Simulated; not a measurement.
# SrNbO3: what a guessed cell relaxes into, part 2 of 3

The task: take a trial cell of SrNbO3 to zero force and stress.

DFT PBE, scalar-relativistic, plane waves, PAW. Earlier steps stand in the parts before.

**3. Coarse relaxation**

Input file input.yaml:

```yaml
crystal:
  lattice:
    - [3.59897846, 0.0, 0.0]
    - [-1.79948923, 3.11680678, 0.0]
    - [0.0, 0.0, 7.30051324]
  atoms:
    - { symbol: Sr, position: [0.33333333, 0.66666667, 0.71318754] }
    - { symbol: Nb, position: [0.66666667, 0.33333333, 0.5467264] }
    - { symbol: O, position: [0.66666667, 0.33333333, 0.06195954] }
    - { symbol: O, position: [0.0, 0.0, 0.611856] }
    - { symbol: O, position: [0.66666667, 0.33333333, 0.85603818] }
basis:
  ecutwfc: 420
kpoints:
  mp_grid: { grid: [6, 6, 4] }
hamiltonian:
  xc: pbe
scf:
  occupations: { method: gaussian, width: 0.1 }
  lower_state_search: "off"
output:
  forces: true
  stress: true
  eigenvalues: true
  populations: true
magnetization:
  spin_polarized: true
relax:
  adjacent_minimum: "off"
  f_tol: 0.04
  max_steps: 70
  cell: { stress_tol: 0.4 }
```

Command:

```sh
$ dft run input.yaml --threads 1 --pin off --max-ram 2560MiB --backend cpu --events-out ev --progress --plain --runs-dir out
```

Standard output:

```text
Warning: RAYON_NUM_THREADS=1 ignored (pool sized by the plan → 1); use --threads N
band count auto-derived: 27 (N_el = 41.0; filled up to band 21; 26 by the electrons, moments and atoms)
Engine: dft, aarch64-unknown-linux-gnu
Pseudopotentials: kind: paw
Pseudopotential: Sr, paw, valence charge 10, recommended cutoff 420 eV (normal), Sr.paw
Pseudopotential: Nb, paw, valence charge 13, recommended cutoff 420 eV (normal), Nb.paw
Pseudopotential: O, paw, valence charge 6, recommended cutoff 420 eV (normal), O.paw
Functional definition: PBE
  parameter kappa = 0.804
  parameter beta = 0.06672455060314922
  exchange = pbe_x(kappa = kappa, mu = beta*pi^2/3)
  correlation = pbe_c(beta = beta)
Crystal: 5 atoms, lattice volume = 81.892 Å³
Basis set: ecut = 420 eV, 1549 PW (Γ), exchange–correlation on 50×50×100 points (8 copies of the dense FFT grid, shifted against one another)
Bands: 27, of which v1, the nominal top of the filled ones, is band 21 counted from 1 (20 counted from 0)
Symmetry: 6 space group operations
Space group: P3m1 (ITA 156), of the structure as read, at distance tolerance 4.3e-5 Å
k-points: 24 of 144 (time reversal used)
Non-local potential: Sr, projectors of the file, l = 0: 3, l = 1: 2, l = 2: 2
Non-local potential: Nb, projectors of the file, l = 0: 3, l = 1: 2, l = 2: 2, l = 3: 1
Non-local potential: O, projectors of the file, l = 0: 2, l = 1: 2, l = 2: 1
PAW form: soft (Blöchl's): semilocal exchange-correlation on the pseudo side does not see the compensation charge
PAW one-centre angular grid: Sr, 110 points (default); XC on 64 Gauss nodes
PAW one-centre angular grid: Nb, 590 points (default); XC on 64 Gauss nodes
PAW one-centre angular grid: O, 110 points (default); XC on 64 Gauss nodes
Initial density: superposition of atomic densities (chi_scale 0.1, normalization cell, long waves kept (reshape's long-wave potential 0.98 eV rms))
Initial wavefunctions: pseudopotential atomic-orbital guess
Functional: x = pbe(κ = 0.804, μ = 0.2195149727645171), c = pbe(β = 0.06672455060314922)
SCF iter   1: F=—  HF=-9829.618537 eV  |F-HF|=—  |Δ(HF+E_count)|=         —  Δρ=1.86e-1 (↑1.86e-1 ↓1.86e-1)  dr2=3.99e2  dr2_m=0.00e0  M=0.000 μB ∫|m|=0.000 μB  β_m=0.30  ethr=3.10e-3  ⟨swp⟩=12.3  Hψ=4962  notcnv=0
preconditioner: auto → none  [metal: Δε(μ)=0.087 eV  Ē_g=13.821 eV  σ=0.100 eV  W_gap=0.43  n_scr=22 (ndim 8)  ℏωp=22.8 eV  f_vac=0.152  D(μ)=3.49/eV (n_scr^D=36)  sad-step TF]
SCF iter   2: F=—  HF=-9793.359607 eV  |F-HF|=—  |Δ(HF+E_count)|=    3.63e1  Δρ=4.65e-2 (↑4.65e-2 ↓4.65e-2)  dr2=3.83e1  dr2_m=0.00e0  M=0.000 μB ∫|m|=0.000 μB  β_m=0.33  ethr=3.10e-3  ⟨swp⟩=4.7  Hψ=1960  notcnv=0  defer=42
preconditioner: auto → Kerker (q_TF=auto, 2.431 Å⁻¹)  [metal: Δε(μ)=0.015 eV  Ē_g=12.710 eV  σ=0.100 eV  W_gap=0.09  n_scr=22 (ndim 8)  ℏωp=22.8 eV  f_vac=0.103  D(μ)=9.38/eV (n_scr^D=136)]
spin=Collinear: Kerker preconditioning applied to the charge; magnetization (m = ρ↑ − ρ↓) channel mixes plain (no charge-response kernel on spin).
SCF iter   3: F=—  HF=-9791.369475 eV  |F-HF|=—  |Δ(HF+E_count)|=    1.99e0  Δρ=6.87e-2 (↑6.87e-2 ↓6.87e-2)  dr2=1.38e1  dr2_m=0.00e0  M=0.000 μB ∫|m|=0.000 μB  β_m=0.64  ethr=3.10e-3  ⟨swp⟩=5.1  Hψ=1448  notcnv=0  defer=25
SCF iter   4: F=—  HF=-9802.514363 eV  |F-HF|=—  |Δ(HF+E_count)|=    1.11e1  Δρ=1.56e-1 (↑1.56e-1 ↓1.56e-1)  dr2=1.99e2  dr2_m=0.00e0  M=0.000 μB ∫|m|=0.000 μB  β_m=0.47  ethr=3.10e-3  ⟨swp⟩=5.2  Hψ=1917  notcnv=0  defer=39  recentre
SCF iter   5: F=—  HF=-9790.340809 eV  |F-HF|=—  |Δ(HF+E_count)|=    1.22e1  Δρ=9.38e-2 (↑9.38e-2 ↓9.38e-2)  dr2=8.75e1  dr2_m=0.00e0  M=0.000 μB ∫|m|=0.000 μB  β_m=0.39  ethr=3.10e-3  ⟨swp⟩=5.0  Hψ=1608  notcnv=0  defer=34
SCF iter   6: F=—  HF=-9788.740159 eV  |F-HF|=—  |Δ(HF+E_count)|=    1.60e0  Δρ=6.23e-2 (↑6.23e-2 ↓6.23e-2)  dr2=3.37e1  dr2_m=0.00e0  M=0.000 μB ∫|m|=0.000 μB  β_m=0.30  ethr=3.10e-3  ⟨swp⟩=4.7  Hψ=1086  notcnv=0  defer=10
SCF iter   7: F=—  HF=-9788.031003 eV  |F-HF|=—  |Δ(HF+E_count)|=   7.09e-1  Δρ=3.61e-2 (↑3.61e-2 ↓3.61e-2)  dr2=1.06e1  dr2_m=0.00e0  M=0.000 μB ∫|m|=0.000 μB  β_m=0.44  ethr=3.10e-3  ⟨swp⟩=2.6  Hψ=969  notcnv=0  defer=10
SCF iter   8: F=—  HF=-9788.450480 eV  |F-HF|=—  |Δ(HF+E_count)|=   4.19e-1  Δρ=3.63e-2 (↑3.63e-2 ↓3.63e-2)  dr2=6.42e0  dr2_m=0.00e0  M=0.000 μB ∫|m|=0.000 μB  β_m=0.51  ethr=3.10e-3  ⟨swp⟩=4.1  Hψ=1323  notcnv=0  defer=12
SCF iter   9: F=—  HF=-9788.245726 eV  |F-HF|=—  |Δ(HF+E_count)|=   2.05e-1  Δρ=3.12e-2 (↑3.12e-2 ↓3.12e-2)  dr2=5.33e0  dr2_m=0.00e0  M=0.000 μB ∫|m|=0.000 μB  β_m=0.75  ethr=3.10e-3  ⟨swp⟩=2.0  Hψ=878  notcnv=0  defer=11
SCF iter  10: F=—  HF=-9787.849625 eV  |F-HF|=—  |Δ(HF+E_count)|=   3.96e-1  Δρ=1.85e-2 (↑1.85e-2 ↓1.85e-2)  dr2=2.59e0  dr2_m=0.00e0  M=0.000 μB ∫|m|=0.000 μB  β_m=0.71  ethr=3.10e-3  ⟨swp⟩=2.1  Hψ=836  notcnv=0  defer=11
SCF iter  11: F=—  HF=-9783.979338 eV  |F-HF|=—  |Δ(HF+E_count)|=    3.87e0  Δρ=1.06e-1 (↑8.10e-2 ↓1.06e-1)  dr2=1.44e1  dr2_m=5.38e0  M=6.057 μB ∫|m|=6.057 μB  ethr=3.10e-3  ⟨swp⟩=2.0  Hψ=863  notcnv=0  defer=24
Mixer restart at iter 11: flushing history
SCF iter  12: F=—  HF=-9787.527435 eV  |F-HF|=—  |Δ(HF+E_count)|=         —  Δρ=4.66e-2 (↑3.53e-2 ↓4.66e-2)  dr2=1.19e1  dr2_m=1.71e-1  M=4.943 μB ∫|m|=4.973 μB  β_m=0.71  ethr=3.10e-3  ⟨swp⟩=4.8  Hψ=3673  notcnv=0  defer=50
SCF iter  13: F=—  HF=-9790.109519 eV  |F-HF|=—  |Δ(HF+E_count)|=    2.58e0  Δρ=1.08e-1 (↑5.58e-2 ↓1.08e-1)  dr2=2.52e1  dr2_m=2.09e0  M=2.491 μB ∫|m|=2.636 μB  β_m=0.35  ethr=3.10e-3  ⟨swp⟩=4.1  Hψ=3327  notcnv=0  defer=49  recentre
SCF iter  14: F=—  HF=-9787.237064 eV  |F-HF|=—  |Δ(HF+E_count)|=    2.87e0  Δρ=3.02e-2 (↑2.83e-2 ↓3.02e-2)  dr2=1.81e-1  dr2_m=6.10e-1  M=3.185 μB ∫|m|=3.259 μB  β_m=0.55  ethr=3.10e-3  ⟨swp⟩=3.3  Hψ=2871  notcnv=0  defer=74
SCF iter  15: F=—  HF=-9787.564619 eV  |F-HF|=—  |Δ(HF+E_count)|=   3.28e-1  Δρ=3.34e-2 (↑2.00e-2 ↓3.34e-2)  dr2=1.12e0  dr2_m=4.65e-1  M=2.470 μB ∫|m|=2.566 μB  β_m=0.69  ethr=4.40e-4  ⟨swp⟩=4.0  Hψ=2472  notcnv=0  defer=53
SCF iter  16: F=—  HF=-9787.743529 eV  |F-HF|=—  |Δ(HF+E_count)|=   1.79e-1  Δρ=8.75e-3 (↑8.69e-3 ↓8.75e-3)  dr2=6.36e-2  dr2_m=3.78e-2  M=2.197 μB ∫|m|=2.255 μB  β_m=0.71  ethr=4.40e-4  ⟨swp⟩=3.1  Hψ=2235  notcnv=0  defer=53
SCF iter  17: F=—  HF=-9787.780985 eV  |F-HF|=—  |Δ(HF+E_count)|=   3.75e-2  Δρ=7.97e-3 (↑4.11e-3 ↓7.97e-3)  dr2=9.17e-2  dr2_m=1.47e-2  M=1.929 μB ∫|m|=1.981 μB  β_m=0.78  ethr=1.55e-4  ⟨swp⟩=2.1  Hψ=2607  notcnv=0  defer=55
SCF iter  18: F=—  HF=-9787.788457 eV  |F-HF|=—  |Δ(HF+E_count)|=   7.47e-3  Δρ=2.75e-3 (↑2.75e-3 ↓2.18e-3)  dr2=5.36e-3  dr2_m=2.88e-3  M=1.733 μB ∫|m|=1.787 μB  β_m=0.84  ethr=1.55e-4  ⟨swp⟩=2.1  Hψ=1792  notcnv=0  defer=55
SCF iter  19: F=—  HF=-9787.794953 eV  |F-HF|=—  |Δ(HF+E_count)|=   6.50e-3  Δρ=1.71e-3 (↑1.71e-3 ↓1.48e-3)  dr2=3.84e-3  dr2_m=7.38e-4  M=1.600 μB ∫|m|=1.652 μB  β_m=0.77  ethr=1.31e-5  ⟨swp⟩=2.0  Hψ=2220  notcnv=0  defer=55
SCF iter  20: F=—  HF=-9787.795618 eV  |F-HF|=—  |Δ(HF+E_count)|=   6.65e-4  Δρ=1.82e-3 (↑1.18e-3 ↓1.82e-3)  dr2=4.53e-3  dr2_m=9.48e-4  M=1.539 μB ∫|m|=1.591 μB  β_m=0.88  ethr=9.38e-6  ⟨swp⟩=2.0  Hψ=1949  notcnv=0  defer=55
SCF iter  21: F=—  HF=-9787.795964 eV  |F-HF|=—  |Δ(HF+E_count)|=   3.46e-4  Δρ=9.62e-4 (↑3.93e-4 ↓9.62e-4)  dr2=1.82e-3  dr2_m=2.23e-4  M=1.529 μB ∫|m|=1.579 μB  β_m=0.94  ethr=9.38e-6  ⟨swp⟩=2.1  Hψ=1786  notcnv=0  defer=49
SCF iter  22: F=—  HF=-9787.796016 eV  |F-HF|=—  |Δ(HF+E_count)|=   5.19e-5  Δρ=1.70e-4 (↑8.59e-5 ↓1.70e-4)  dr2=6.16e-5  dr2_m=6.87e-6  M=1.518 μB ∫|m|=1.567 μB  β_m=0.97  ethr=4.44e-6  ⟨swp⟩=1.3  Hψ=1278  notcnv=0  defer=49
SCF iter  23: F=—  HF=-9787.795908 eV  |F-HF|=—  |Δ(HF+E_count)|=   1.07e-4  Δρ=9.48e-5 (↑4.53e-5 ↓9.48e-5)  dr2=2.92e-5  dr2_m=1.73e-6  M=1.511 μB ∫|m|=1.559 μB  β_m=0.99  ethr=1.50e-7  ⟨swp⟩=2.2  Hψ=2091  notcnv=0  defer=43
SCF iter  24: F=—  HF=-9787.795911 eV  |F-HF|=—  |Δ(HF+E_count)|=   3.14e-6  Δρ=6.07e-5 (↑2.96e-5 ↓6.07e-5)  dr2=1.18e-5  dr2_m=6.47e-7  M=1.510 μB ∫|m|=1.558 μB  β_m=0.94  ethr=7.13e-8  ⟨swp⟩=2.0  Hψ=1350  notcnv=0  defer=43
SCF iter  25: F=—  HF=-9787.795911 eV  |F-HF|=—  |Δ(HF+E_count)|=   2.70e-7  Δρ=3.72e-5 (↑1.38e-5 ↓3.72e-5)  dr2=3.97e-6  dr2_m=2.26e-7  M=1.511 μB ∫|m|=1.559 μB  β_m=0.97  ethr=2.88e-8  ⟨swp⟩=1.5  Hψ=1313  notcnv=0  defer=43
SCF iter  26: F=—  HF=-9787.795911 eV  |F-HF|=—  |Δ(HF+E_count)|=   2.23e-7  Δρ=2.12e-5 (↑8.56e-6 ↓2.12e-5)  dr2=1.16e-6  dr2_m=7.19e-8  M=1.511 μB ∫|m|=1.559 μB  β_m=0.99  ethr=9.69e-9  ⟨swp⟩=1.6  Hψ=1343  notcnv=0  defer=43
iter 27 did not close the SCF: its close was put off for a magnetic moment that had not settled (scf_convergence_deferred on its scf_iter line)
SCF iter  27: F=-9787.795912 eV  HF=-9787.795912 eV  |F-HF|=1.73e-8  |Δ(HF+E_count)|=   9.26e-8  Δρ=4.69e-6 (↑3.31e-6 ↓4.69e-6)  dr2=8.32e-8  dr2_m=2.00e-9  M=1.512 μB ∫|m|=1.560 μB  β_m=0.99  ethr=2.44e-10  ⟨swp⟩=10.6  Hψ=6938  notcnv=0
SCF iter  28: F=-9787.795912 eV  HF=-9787.795912 eV  |F-HF|=2.37e-8  |Δ(HF+E_count)|=   3.59e-8  Δρ=4.02e-6 (↑2.60e-6 ↓4.02e-6)  dr2=3.72e-8  dr2_m=1.02e-9  M=1.512 μB ∫|m|=1.560 μB  ethr=2.03e-10  ⟨swp⟩=3.0  Hψ=4447  notcnv=0
SCF 1 converged in 28 iterations: F = -9787.795912 eV  dr2 = 3.72e-8
relax step   1: F+E_penalty+E_count = -9787.79591153 eV  Δ(F+E_penalty+E_count) = +0.000e0 eV  max|allowed force component| = 1.055e1 eV/Å  Δτ_max = 0.0000 Å  P = +32.532 GPa  Ω = 81.892 Å³  (28 SCF iters, dr2 threshold 1.00e-7 eV, accepted)
[... from here on, the SCF cycles and remarks between the steps are left out, and one step in 2 is shown ...]
relax step   2: F+E_penalty+E_count = -9791.16876543 eV  Δ(F+E_penalty+E_count) = -3.373e0 eV  max|allowed force component| = 7.363e0 eV/Å  Δτ_max = 0.1951 Å  P = +18.125 GPa  Ω = 86.190 Å³  energy of the carried Pulay correction = -1.165e-2 eV  (23 SCF iters, dr2 threshold 5.00e-7 eV, accepted)
relax step   4: F+E_penalty+E_count = -9794.39098962 eV  Δ(F+E_penalty+E_count) = -1.179e0 eV  max|allowed force component| = 2.301e0 eV/Å  Δτ_max = 0.1931 Å  P = +3.890 GPa  Ω = 91.259 Å³  energy of the carried Pulay correction = -2.464e-2 eV  (18 SCF iters, dr2 threshold 5.00e-7 eV, accepted)
relax step   6: F+E_penalty+E_count = -9796.16270747 eV  Δ(F+E_penalty+E_count) = -8.823e-1 eV  max|allowed force component| = 3.075e0 eV/Å  Δτ_max = 0.2000 Å  P = -0.217 GPa  Ω = 86.010 Å³  energy of the carried Pulay correction = -1.117e-2 eV  (13 SCF iters, dr2 threshold 5.00e-7 eV, accepted)
relax step   8: F+E_penalty+E_count = -9796.19897608 eV  Δ(F+E_penalty+E_count) = +6.820e-1 eV  max|allowed force component| = 1.078e1 eV/Å  Δτ_max = 0.1734 Å  P = +22.566 GPa  Ω = 77.930 Å³  energy of the carried Pulay correction = +1.129e-2 eV  (11 SCF iters, dr2 threshold 5.00e-7 eV, rejected (line search))
relax step  10: F+E_penalty+E_count = -9798.19007846 eV  Δ(F+E_penalty+E_count) = -7.403e-1 eV  max|allowed force component| = 5.882e0 eV/Å  Δτ_max = 0.0972 Å  P = +5.922 GPa  Ω = 81.180 Å³  energy of the carried Pulay correction = +1.988e-3 eV  (11 SCF iters, dr2 threshold 5.00e-7 eV, accepted)
relax step  12: F+E_penalty+E_count = -9800.66676529 eV  Δ(F+E_penalty+E_count) = -1.443e0 eV  max|allowed force component| = 4.576e0 eV/Å  Δτ_max = 0.1944 Å  P = +5.388 GPa  Ω = 84.124 Å³  energy of the carried Pulay correction = -6.125e-3 eV  (11 SCF iters, dr2 threshold 5.00e-7 eV, accepted)
relax step  14: F+E_penalty+E_count = -9802.74014976 eV  Δ(F+E_penalty+E_count) = -9.728e-1 eV  max|allowed force component| = 2.914e0 eV/Å  Δτ_max = 0.1972 Å  P = -1.993 GPa  Ω = 84.301 Å³  energy of the carried Pulay correction = -6.603e-3 eV  (12 SCF iters, dr2 threshold 5.00e-7 eV, accepted)
relax step  16: F+E_penalty+E_count = -9803.95060944 eV  Δ(F+E_penalty+E_count) = -4.752e-1 eV  max|allowed force component| = 1.126e0 eV/Å  Δτ_max = 0.1951 Å  P = -3.540 GPa  Ω = 80.735 Å³  energy of the carried Pulay correction = +3.242e-3 eV  (10 SCF iters, dr2 threshold 5.00e-7 eV, accepted)
relax step  18: F+E_penalty+E_count = -9804.39628917 eV  Δ(F+E_penalty+E_count) = -8.777e-2 eV  max|allowed force component| = 1.378e-1 eV/Å  Δτ_max = 0.1445 Å  P = +0.656 GPa  Ω = 74.693 Å³  energy of the carried Pulay correction = +2.094e-2 eV  (10 SCF iters, dr2 threshold 5.00e-7 eV, accepted)
relax step  20: F+E_penalty+E_count = -9804.38630224 eV  Δ(F+E_penalty+E_count) = +1.017e-2 eV  max|allowed force component| = 5.698e-3 eV/Å  Δτ_max = 0.0000 Å  P = -0.309 GPa  Ω = 74.964 Å³  stress off target by 5.29e-1 GPa  SCF on the basis re-selected at this cell (its energy is not comparable with the rows above)  (6 SCF iters)
relax step  22: F+E_penalty+E_count = -9804.38649481 eV  Δ(F+E_penalty+E_count) = +4.750e-4 eV  max|allowed force component| = 2.802e-4 eV/Å  Δτ_max = 0.0000 Å  P = -0.020 GPa  Ω = 74.808 Å³  stress off target by 6.91e-2 GPa  SCF on the basis re-selected at this cell (its energy is not comparable with the rows above)  (4 SCF iters)
[... 1 line left out ...]
SCF converged after 4 iterations
Magnetization: 0.0000 μB (20.5000 up, 20.5000 down)
Absolute magnetization: 0.0000 μB (∫|ρ↑−ρ↓|, with the PAW one-centre terms)
Spin contamination: 0.0000 ħ² per cell (⟨S²⟩ above its minimum at these occupations)
Per-site moments (μB) at R_I (Å): [(-6.71085937527973e-11, 1.0360819717410183), (-1.61242821747077e-9, 0.7998799214169992), (4.1451111631111485e-9, 0.7998799214169992), (1.1906706889539045e-9, 0.8534537207430298), (-1.1923658376726758e-9, 0.7998805252450415)]
Free energy (F): -9804.386495 eV
Harris-Foulkes:  -9804.386495 eV  (|F-HF|=2.60e-10)
Internal energy: -9804.386046 eV  (E = F + TS)
E sigma→0 (E₀):  -9804.386270 eV
Entropy (-TS):   -0.000449 eV (-0.090 meV/atom)
Fermi energy:    11.393546 eV
--- Per-component energies (eV) ---
  E_band       = -240.531067
  E_kinetic    = 1165.496977
  E_local      = -2768.058496  (includes V_loc(G=0)·N_el)
  E_nonlocal   = 462.367425
  E_hartree    = 905.905371
  E_xc         = -571.430724
  E_vxc        = -658.916860  (∫ρ·V_xc dr)
  E_paw        = -6240.688128  (= ΣΔE_a)
  E_vpaw       = -253.237269  (= ΣTr[D̂ρ^β])
  E_aug_tail   = 0.007322  (compensation charges beyond the density's cutoff)
  E_ewald      = -2757.985793
  E_smearing   = -0.000449  (= −TS)
  E_closure    = 0.000000  (closes the sum)
  Σ components = -9804.386495   (vs F -9804.386495, Δ=0.00e0)
--- Forces (eV/Å), atoms counted from 1 ---
  atom   1  Sr     0.00000000     0.00000000    -0.00013548
  atom   2  Nb    -0.00000000    -0.00000000     0.00028675
  atom   3  O      0.00000000     0.00000000     0.00021053
  atom   4  O      0.00000000     0.00000000    -0.00017126
  atom   5  O      0.00000000     0.00000000    -0.00015773
  max |Σ_I F_I| component: 3.28e-5 eV/Å
--- Stress (GPa, compression-positive) ---
        0.005164      -0.000000       0.000000
       -0.000000       0.005164      -0.000000
       -0.000000      -0.000000      -0.069137
  P = ⅓ Tr σ = -0.0196 GPa (-0.196 kbar)
--- Band table (eV; the first three rows and the last of 48) ---
[... 4 lines left out ...]
--- Relaxed structure (20 steps of the walk, 19 accepted, 2 SCFs on fresh bases) ---
  F+E_penalty+E_count = -9804.38649481 eV   max|allowed force component| = 2.802e-4 eV/Å   (the final SCF, on the basis selected at the relaxed cell)
  cell:  # Å, volume = 74.8079 Å³
    - [3.583576257355624, 1.9685783115889098e-33, 9.044819269462556e-34]
    - [-1.791788128677812, 3.103468075268731, -7.747780388846285e-34]
    - [1.834737926353437e-33, -7.5548032261612195e-34, 6.726412548649947]
  atoms:
    - { symbol: Sr, position: [0.33333333333333326, 0.6666666666666665, 0.9579544059919332] }
    - { symbol: Nb, position: [0.6666666666666665, 0.33333333333333337, 0.4579524771091038] }
    - { symbol: O, position: [0.6666666666666665, 0.33333333333333337, 0.16967059939585208] }
    - { symbol: O, position: [-6.661337998858429e-18, 5.181040782962698e-17, 0.4579556050572383] }
    - { symbol: O, position: [0.6666666666666665, 0.33333333333333337, 0.7462345724458728] }
--- Löwdin populations: 5 sites ---
  site symbol       q [e]    m [muB]
     0     Sr      8.2795     0.0000
     1     Nb     11.8246    -0.0000
     2      O      6.9563     0.0000
     3      O      6.5944     0.0000
     4      O      6.9563    -0.0000
  spilling = 0.009484 (of n_electrons = 41.000000)
```

Wall time 6.1 min (1 thread of Arm Neoverse V1, shared host); peak memory 0.43 GiB.

The steps of the relaxation:

| step | energy from step 1 (eV/cell) | largest force component (eV/Å) | pressure (GPa) | volume (Å³) |
| --- | --- | --- | --- | --- |
| 1 | 0.0000 | 10.5504 | 32.53 | 81.89 |
| 2 | -3.3729 | 7.3634 | 18.13 | 86.19 |
| 3 | -5.4157 | 4.3761 | 9.83 | 89.00 |
| 4 | -6.5951 | 2.3013 | 3.89 | 91.26 |
| 5 | -7.4845 | 1.4735 | 0.22 | 89.53 |
| 6 | -8.3668 | 3.0747 | -0.22 | 86.01 |
| 7 | -9.0851 | 7.8737 | 2.41 | 82.13 |
| 8 | -8.4031 | 10.7837 | 22.57 | 77.93 |
| 9 | -9.6538 | 7.5964 | 3.72 | 81.47 |
| 10 | -10.3942 | 5.8816 | 5.92 | 81.18 |
| 11 | -11.4276 | 4.6088 | 8.36 | 81.96 |
| 12 | -12.8709 | 4.5763 | 5.39 | 84.12 |
| 13 | -13.9715 | 3.5000 | -0.56 | 84.91 |
| 14 | -14.9442 | 2.9141 | -1.99 | 84.30 |
| 15 | -15.6795 | 1.8305 | -2.82 | 82.84 |
| 16 | -16.1547 | 1.1260 | -3.54 | 80.73 |
| 17 | -16.5126 | 0.5621 | -2.51 | 76.98 |
| 18 | -16.6004 | 0.1378 | 0.66 | 74.69 |
| 19 | -16.6006 | 0.0059 | -0.02 | 74.96 |
| 20 | -16.5904 | 0.0057 | -0.31 | 74.96 |
| 21 | -16.5911 | 0.0003 | -0.01 | 74.81 |
| 22 | -16.5906 | 0.0003 | -0.02 | 74.81 |

Step 1 is the start. Steps 20, 22 each repeat the geometry before them on a plane-wave basis chosen anew, so the energy can jump there without any move. Step 8 was tried and not accepted.

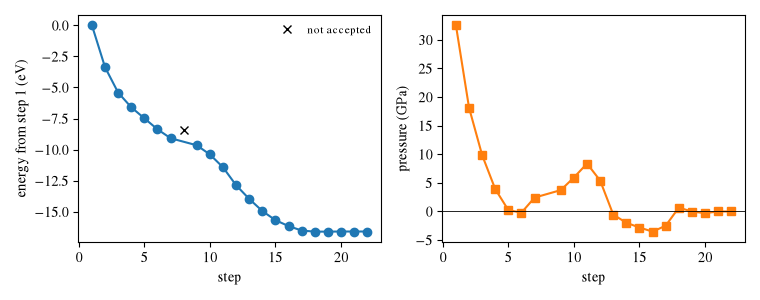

Energy and pressure along the relaxation.

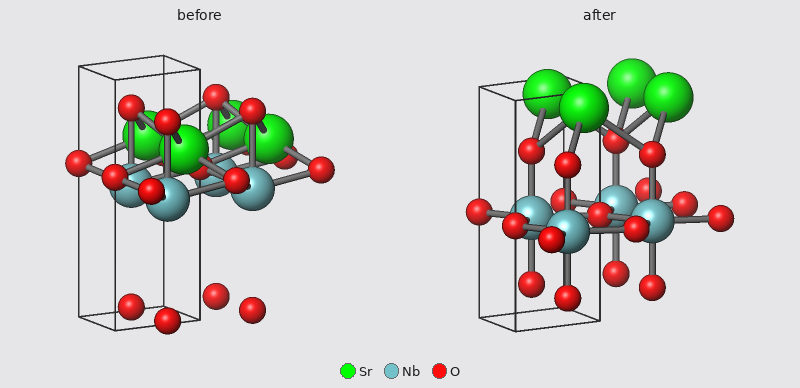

Before and after, at one scale.

|  | before | after | change |
| --- | --- | --- | --- |
| a (Å) | 3.599 | 3.584 | -0.4 % |
| b (Å) | 3.599 | 3.584 | -0.4 % |
| c (Å) | 7.301 | 6.726 | -7.9 % |
| volume (Å³/atom) | 16.38 | 14.96 | -8.7 % |
| shortest distance (Å) | 1.503 | 1.939 | +29.0 % |
| space group (0.01 Å) | P3m1 | P-6m2 | changed |

Site by site:

```csv
atom,Löwdin electrons
Sr1,8.28
Nb2,11.82
O3,6.96
O4,6.59
O5,6.96
```

The Löwdin counts miss 0.39 of the 41 electrons, which the atomic orbitals do not span, so they are no charges.

(Continued in part 3 of 3.)
